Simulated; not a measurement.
# Infrared spectrum of HfO₂ from first principles

HfO₂, trigonal, space group P3̄m1 (No. 164); a = 3.177 Å and c = 4.558 Å. Zone-centre modes computed with LDA by linear response (a plane-wave cutoff of 980 eV and 9 × 9 × 4 k-points). Each line is drawn with a width of 12 cm⁻¹, chosen for the plot; the lines are those of transverse modes, and the longitudinal ones of polar modes lie higher.

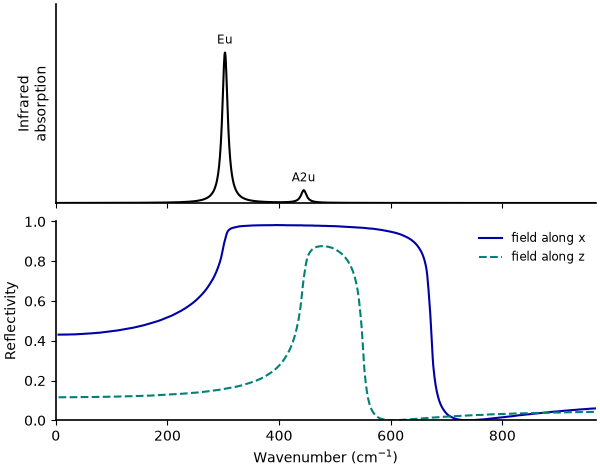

## Exercises

1. At which wavenumber is the strongest infrared line?
2. How many lines does the infrared spectrum show, counting those above 3 % of the strongest?

## Answers

1. 303.1 cm⁻¹.
2. Two, although there are 6 optical modes at the zone centre.

```
frequency (cm⁻¹)  modes  symmetry  infrared (strongest = 100)
           303.1      2        Eu                         100
           444.2      1       A2u                         8.4
           551.0      2        Eg                           0
           573.4      1       A1g                           0
```

With the field along x more than 80 % of the light is reflected from about 295 to 660 cm⁻¹: the reststrahlen band. The reflectivity treats each mode as an oscillator whose damping is assumed to be 2 % of its frequency.

The structure was drawn up for calculations; no measured crystal of this kind stands behind it.

The run (DFPT phonons, LDA, HfO2, 3 atoms, k-mesh 9×9×4, cutoff 979.6 eV) took 28 s on 8 threads of Arm Neoverse V1, shared host.
